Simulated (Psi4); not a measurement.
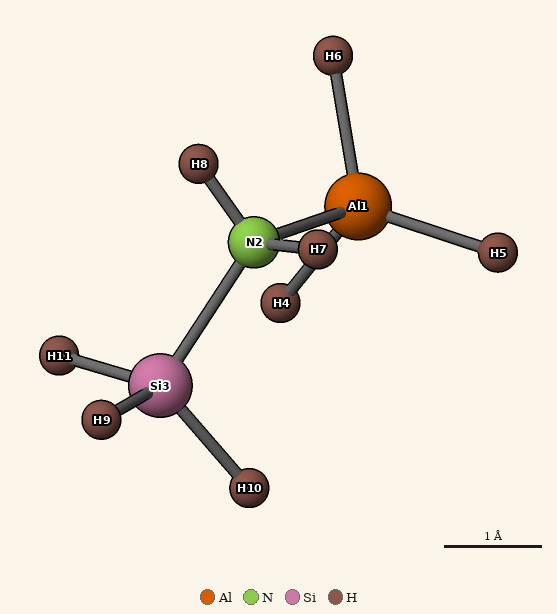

*The structure (ball-and-stick view, seen at a tilt; atoms are numbered from 1 in the order of the input). Sticks mark near contacts.*

Bond lengths as drawn: Al–H 1.60 to 1.61 Å, Al–N 2.07 Å, H–N 1.02 Å, H–Si 1.48 to 1.49 Å and N–Si 1.79 Å.

Run report: AlSiNH$_{8}$ (charge +1), single-point calculation

- system: AlSiNH$_{8}$, charge +1, multiplicity 2
- method: wB97X-V/def2-SVP, UKS (Psi4 1.11)

The geometry is that of the parent species in another charge or spin state. The geometry comes from this level: PBE0-D4/def2-TZVP.

Input (input.dat):
```
memory 1.6 GB

molecule geom {
  1 2
  Al    -0.900100     1.211100    -0.740800
  N     -0.028300     0.143500     0.802700
  Si     0.876200    -1.248700     0.128600
  H     -0.721100     0.091900    -1.882400
  H      0.093800     2.465300    -0.806700
  H     -2.377200     1.435300    -0.165100
  H      0.566700     0.786500     1.316700
  H     -0.768500    -0.144800     1.435900
  H      1.651500    -1.882900     1.228300
  H      1.794800    -0.716800    -0.896700
  H     -0.122500    -2.197400    -0.400100
  units angstrom
  symmetry c1
  no_reorient
  no_com
}

set reference uks
set puream true
set e_convergence 1e-09
set d_convergence 1e-08
set scf_type pk
set dft_radial_points 99
set dft_spherical_points 590
set maxiter 100

e_tot, wfn = energy("wb97x-v/def2-SVP", return_wfn=True)
print_variables()
```

Machine: 1 thread of Intel Xeon @ 2.50GHz (Skylake/Cascade Lake), 12 GiB of memory available, shared host.

Run as:
```bash
psi4 -n 1 input.dat output.dat
```

What the program printed:
```
Psi4 1.11 release

   => Loading Basis Set <=

    Name: DEF2-SVP
    Role: ORBITAL
    Keyword: BASIS

         ---------------------------------------------------------
                                   SCF
                              UKS Reference
                        1 Threads,   1525 MiB Core
         ---------------------------------------------------------

  ==> Geometry <==

    Molecular point group: c1
    Full point group: C1

    Geometry (in Angstrom), charge = 1, multiplicity = 2:

       Center              X                  Y                   Z               Mass
    ------------   -----------------  -----------------  -----------------  -----------------
         AL          -0.900100000000     1.211100000000    -0.740800000000    26.981538530000
         N           -0.028300000000     0.143500000000     0.802700000000    14.003074004430
         SI           0.876200000000    -1.248700000000     0.128600000000    27.976926534650
         H           -0.721100000000     0.091900000000    -1.882400000000     1.007825032230
         H            0.093800000000     2.465300000000    -0.806700000000     1.007825032230
         H           -2.377200000000     1.435300000000    -0.165100000000     1.007825032230
         H            0.566700000000     0.786500000000     1.316700000000     1.007825032230
         H           -0.768500000000    -0.144800000000     1.435900000000     1.007825032230
         H            1.651500000000    -1.882900000000     1.228300000000     1.007825032230
         H            1.794800000000    -0.716800000000    -0.896700000000     1.007825032230
         H           -0.122500000000    -2.197400000000    -0.400100000000     1.007825032230

  Running in c1 symmetry.

  Rotational constants: A =      0.52365  B =      0.09992  C =      0.09140 [cm^-1]
  Rotational constants: A =  15698.52265  B =   2995.61189  C =   2740.05502 [MHz]
  Nuclear repulsion =  154.212906456631003

  Charge       = 1
  Multiplicity = 2
  Electrons    = 41
  Nalpha       = 21
  Nbeta        = 20

  ==> Algorithm <==

  SCF Algorithm Type is PK.
  DIIS enabled.
  MOM disabled.
  Fractional occupation disabled.
  Guess Type is SAD.
  Energy threshold   = 1.00e-09
  Density threshold  = 1.00e-08
  Integral threshold = 1.00e-12

  ==> Primary Basis <==

  Basis Set: DEF2-SVP
    Blend: DEF2-SVP
    Number of shells: 46
    Number of basis functions: 90
    Number of Cartesian functions: 93
    Spherical Harmonics?: true
    Max angular momentum: 2

  ==> DFT Potential <==

   => LibXC <=

    Version 7.1.2

   => Composite Functional: WB97X-V <=

    wB97X-V Hyb-GGA Exchange-Correlation Functional

    Deriv               =              1
    GGA                 =           TRUE
    Meta                =          FALSE

    Exchange Hybrid     =           TRUE
    MP2 Hybrid          =          FALSE

   => Exchange-Correlation Functionals <=

    1.0000   wB97X-V range-separated functional

   => Exact (HF) Exchange <=

    0.8330            HF,LR [omega = 0.3000]
    0.1670               HF

   => LibXC Density Thresholds  <==

    XC_HYB_GGA_XC_WB97X_V:  1.00E-14

   => VV10 Non-Local Parameters <=

    VV10 B              =     6.0000E+00
    VV10 C              =     1.0000E-02

   => Molecular Quadrature <=

    Radial Scheme          =       TREUTLER
    Pruning Scheme         =           NONE
    Nuclear Scheme         =       TREUTLER

    Blocking Scheme        =         OCTREE
    BS radius alpha        =              1
    Pruning alpha          =              1
    Radial Points          =             99
    Spherical Points       =            590
    Total Points           =         607491
    Total Blocks           =           4273
    Max Points             =            256
    Max Functions          =             89
    Weights Tolerance      =       1.00E-15

  ==> Integral Setup <==

  Using in-core PK algorithm.
   Calculation information:
      Number of atoms:                  11
      Number of AO shells:              46
      Number of primitives:             88
      Number of atomic orbitals:        93
      Number of basis functions:        90

      Integral cutoff                 1.00e-12
      Number of threads:                 1

  Performing in-core PK
  Using 25159680 doubles for integral storage.
  We computed 542886 shell quartets total.
  Whereas there are 584821 unique shell quartets.

  Computing range-separated integrals for PK
  We computed 542886 wK shell quartets total.
  Whereas there are 584821 wK unique shell quartets.

  ==> DiskJK: Disk-Based J/K Matrices <==

    J tasked:                  Yes
    K tasked:                  Yes
    wK tasked:                 Yes
    Omega:               3.000E-01
    Memory [MiB]:              500
    Schwarz Cutoff:          1E-12

  Cached 33.3% of DFT collocation blocks in 0.416 [GiB].

  Minimum eigenvalue in the overlap matrix is 9.8745906956E-03.
  Reciprocal condition number of the overlap matrix is 1.7490652058E-03.
    Using symmetric orthogonalization.

  ==> Pre-Iterations <==

  SCF Guess: Superposition of Atomic Densities via on-the-fly atomic UHF (no occupation information).

   -------------------------
    Irrep   Nso     Nmo
   -------------------------
     A         90      90
   -------------------------
    Total      90      90
   -------------------------

  ==> Iterations <==

                        Total Energy        Delta E     RMS |[F,P]|

   @UKS iter SAD:  -590.42163091401437   -5.90422e+02   0.00000e+00
   @UKS iter   1:  -590.70693134773819   -2.85300e-01   4.82221e-03 DIIS/ADIIS
   @UKS iter   2:  -590.74878852092888   -4.18572e-02   4.12665e-03 DIIS/ADIIS
   @UKS iter   3:  -590.80964102865084   -6.08525e-02   5.19157e-04 DIIS/ADIIS
   @UKS iter   4:  -590.81297789710004   -3.33687e-03   1.68400e-04 DIIS/ADIIS
   @UKS iter   5:  -590.81394511807196   -9.67221e-04   9.00949e-05 DIIS
   @UKS iter   6:  -590.81433491314283   -3.89795e-04   4.03331e-05 DIIS
   @UKS iter   7:  -590.81442610685986   -9.11937e-05   2.10008e-05 DIIS
   @UKS iter   8:  -590.81445302314148   -2.69163e-05   1.24773e-05 DIIS
   @UKS iter   9:  -590.81446416341339   -1.11403e-05   7.28944e-06 DIIS
   @UKS iter  10:  -590.81446823895772   -4.07554e-06   5.03658e-06 DIIS
   @UKS iter  11:  -590.81447071450270   -2.47554e-06   4.16331e-06 DIIS
   @UKS iter  12:  -590.81447234068673   -1.62618e-06   3.96641e-06 DIIS
   @UKS iter  13:  -590.81447576215942   -3.42147e-06   3.50222e-06 DIIS
   @UKS iter  14:  -590.81448514950773   -9.38735e-06   1.97351e-06 DIIS
   @UKS iter  15:  -590.81448642805753   -1.27855e-06   1.06120e-06 DIIS
   @UKS iter  16:  -590.81448668315909   -2.55102e-07   5.29217e-07 DIIS
   @UKS iter  17:  -590.81448669492886   -1.17698e-08   1.49153e-07 DIIS
   @UKS iter  18:  -590.81448669807185   -3.14299e-09   8.28599e-08 DIIS
   @UKS iter  19:  -590.81448669818815   -1.16302e-10   2.18392e-08 DIIS
   @UKS iter  20:  -590.81448669821668   -2.85354e-11   7.58662e-09 DIIS
  Energy and wave function converged.

  ==> Post-Iterations <==

   Electrons on quadrature grid:
      Nalpha   =   21.0000005906 ; deviation = 5.906e-07
      Nbeta    =   20.0000006558 ; deviation = 6.558e-07
      Ntotal   =   41.0000012464 ; deviation = 1.246e-06

   @Spin Contamination Metric:   1.455144411E-02
   @S^2 Expected:                7.500000000E-01
   @S^2 Observed:                7.645514441E-01
   @S   Expected:                5.000000000E-01
   @S   Observed:                5.000000000E-01

    Orbital Energies [Eh]
    ---------------------

    Alpha Occupied:

       1A    -66.333972     2A    -56.273503     3A    -14.661500
       4A     -5.596408     5A     -4.463665     6A     -3.952015
       7A     -3.948334     8A     -3.948289     9A     -3.014222
      10A     -3.011220    11A     -3.006093    12A     -1.225847
      13A     -0.875984    14A     -0.840855    15A     -0.811521
      16A     -0.730522    17A     -0.694285    18A     -0.659137
      19A     -0.640070    20A     -0.611446    21A     -0.610541

    Alpha Virtual:

      22A     -0.116569    23A     -0.070623    24A     -0.059362
      25A     -0.045895    26A     -0.025699    27A     -0.016146
      28A     -0.005364    29A     -0.000468    30A      0.019535
      31A      0.037271    32A      0.065559    33A      0.150390
      34A      0.165050    35A      0.195373    36A      0.234495
      37A      0.248573    38A      0.251722    39A      0.257580
      40A      0.292851    41A      0.329129    42A      0.361025
      43A      0.384373    44A      0.411399    45A      0.438926
      46A      0.452452    47A      0.467757    48A      0.478123
      49A      0.536801    50A      0.550118    51A      0.594149
      52A      0.649955    53A      0.705976    54A      0.725646
      55A      0.750234    56A      0.800588    57A      0.827938
      58A      0.863497    59A      0.876002    60A      0.892709
      61A      1.101947    62A      1.194873    63A      1.250138
      64A      1.305523    65A      1.327784    66A      1.387620
      67A      1.458836    68A      1.482705    69A      1.497628
      70A      1.534811    71A      1.567886    72A      1.591556
      73A      1.643551    74A      1.670666    75A      1.679259
      76A      1.723455    77A      1.756942    78A      1.907371
      79A      1.942146    80A      1.988580    81A      2.006212
      82A      2.063193    83A      2.078371    84A      2.143599
      85A      2.146904    86A      2.458852    87A      2.498179
      88A      2.625051    89A      2.952229    90A      3.243011

    Beta Occupied:

       1A    -66.333951     2A    -56.273063     3A    -14.661505
       4A     -5.596373     5A     -4.463212     6A     -3.951980
       7A     -3.948310     8A     -3.948238     9A     -3.011405
      10A     -3.010355    11A     -3.006272    12A     -1.225503
      13A     -0.872544    14A     -0.840659    15A     -0.773356
      16A     -0.717438    17A     -0.646930    18A     -0.638453
      19A     -0.614091    20A     -0.574311

    Beta Virtual:

      21A     -0.372189    22A     -0.115231    23A     -0.059106
      24A     -0.051507    25A     -0.040259    26A     -0.020335
      27A     -0.013655    28A     -0.000837    29A      0.004288
      30A      0.020354    31A      0.041106    32A      0.076085
      33A      0.155903    34A      0.180856    35A      0.197801
      36A      0.238635    37A      0.249863    38A      0.252827
      39A      0.258909    40A      0.296627    41A      0.331731
      42A      0.362401    43A      0.401566    44A      0.418742
      45A      0.444558    46A      0.459828    47A      0.471360
      48A      0.480531    49A      0.538783    50A      0.553734
      51A      0.595024    52A      0.701910    53A      0.721247
      54A      0.738446    55A      0.758854    56A      0.806744
      57A      0.830160    58A      0.864879    59A      0.877922
      60A      0.895250    61A      1.107143    62A      1.195816
      63A      1.302001    64A      1.307109    65A      1.347121
      66A      1.419386    67A      1.480889    68A      1.497981
      69A      1.504231    70A      1.569038    71A      1.589859
      72A      1.593711    73A      1.645431    74A      1.673019
      75A      1.699969    76A      1.725521    77A      1.798776
      78A      1.908865    79A      1.944404    80A      1.991276
      81A      2.044963    82A      2.079913    83A      2.083986
      84A      2.145270    85A      2.148009    86A      2.459087
      87A      2.498624    88A      2.625108    89A      2.952431
      90A      3.243071

    Final Occupation by Irrep:
              A
    DOCC [    20 ]
    SOCC [     1 ]
    NA   [    21 ]
    NB   [    20 ]

  @UKS Final Energy:  -590.81448669821668

   => Energetics <=

    Nuclear Repulsion Energy =            154.2129064566310035
    One-Electron Energy =               -1114.8530276217279606
    Two-Electron Energy =                 405.5174997806481656
    DFT Exchange-Correlation Energy =     -35.8599417847884183
    Empirical Dispersion Energy =           0.0000000000000000
    VV10 Nonlocal Energy =                  0.1680764710205523
    Total Energy =                       -590.8144866982166832

  UHF NO Occupations:
  HONO-2 :   19  A 1.9983519
  HONO-1 :   20  A 1.9945144
  HONO-0 :   21  A 1.0000000
  LUNO+0 :   22  A 0.0054856
  LUNO+1 :   23  A 0.0016481
  LUNO+2 :   24  A 0.0001387
  LUNO+3 :   25  A 0.0000106

Computation Completed

Properties will be evaluated at   0.000000,   0.000000,   0.000000 [a0]

Properties computed using the SCF density matrix

 Multipole Moments:

 ------------------------------------------------------------------------------------
     Multipole            Electronic (a.u.)      Nuclear  (a.u.)        Total (a.u.)
 ------------------------------------------------------------------------------------

 L = 1.  Multiply by 2.5417464519 to convert [e a0] to [Debye]
 Dipole X            :         -1.3651456            0.9163282           -0.4488174
 Dipole Y            :          1.9644393           -1.6930056            0.2714337
 Dipole Z            :          4.4143122           -4.4998158           -0.0855036
 Magnitude           :                                                    0.5314360

 ------------------------------------------------------------------------------------

	total time  =        711 seconds =      11.85 minutes

  Variable Map:
  ----------------------------------------------------------------------------
  "CURRENT ENERGY"              =>    -590.814486698217
  "CURRENT REFERENCE ENERGY"    =>    -590.814486698217
  "DD SOLVATION ENERGY"         =>       0.000000000000
  "DFT FUNCTIONAL TOTAL ENERGY" =>    -590.814486698217
  "DFT TOTAL ENERGY"            =>    -590.814486698217
  "DFT VV10 ENERGY"             =>       0.168076471021
  "DFT XC ENERGY"               =>     -35.859941784788
  "GRID ELECTRONS ALPHA"        =>      21.000000590591
  "GRID ELECTRONS BETA"         =>      20.000000655798
  "GRID ELECTRONS TOTAL"        =>      41.000001246390
  "NUCLEAR REPULSION ENERGY"    =>     154.212906456631
  "ONE-ELECTRON ENERGY"         =>   -1114.853027621728
  "PCM POLARIZATION ENERGY"     =>       0.000000000000
  "PE ENERGY"                   =>       0.000000000000
  "SCF ITERATION ENERGY"        =>    -590.814486698217
  "SCF ITERATIONS"              =>      20.000000000000
  "SCF TOTAL ENERGY"            =>    -590.814486698217
  "TWO-ELECTRON ENERGY"         =>     405.517499780648
  "XC GRID RADIAL POINTS"       =>      99.000000000000
  "XC GRID SPHERICAL POINTS"    =>     590.000000000000
  "XC GRID TOTAL POINTS"        =>  607491.000000000000

  Array Variable Map:
  ----------------------------------------------------------------------------
  "CURRENT DIPOLE"              =>      -0.448817427437 ... -0.085503639512 1 by 3
  "SCF DIPOLE"                  =>      -0.448817427437 ... -0.085503639512 1 by 3
  "SCF TOTAL ENERGIES"          =>    -590.421630914014 ... -590.814486698217 1 by 21

    Psi4 run time: 0:11:50.17
```

Results in brief:

```csv
quantity,value
outcome,converged
total energy,−590.814487 hartree
basis functions,90
⟨S²⟩,0.765
wall time,12 min
peak memory,0.9 GiB
```
